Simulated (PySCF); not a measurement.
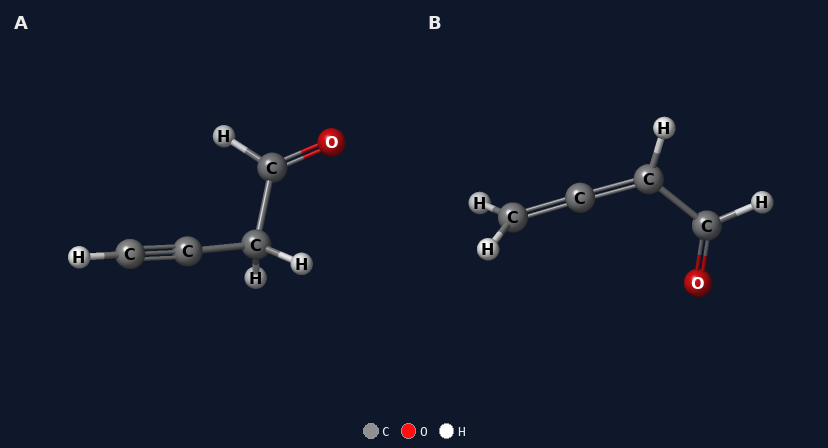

2 stationary structures of one formula. Geometries: PBE0-D3(BJ)/def2-SVP. Electronic energies: WP04/pcSseg-2 (PySCF 2.14.0), without zero-point energy. No frequency run is at hand to confirm each as a minimum. Each is one conformer, not always the lowest.

### Rank them by energy, lowest first.

B is lowest; A lies 0.349 eV above it. A is `C#CCC=O`, B is `C=C=CC=O`.

Timing: of two timed runs behind this (WP04/pcSseg-2 NMR shielding; inputs of 9 atoms), the shorter took 16 s of wall time and the longer 22 s, on one thread (processor not recorded).
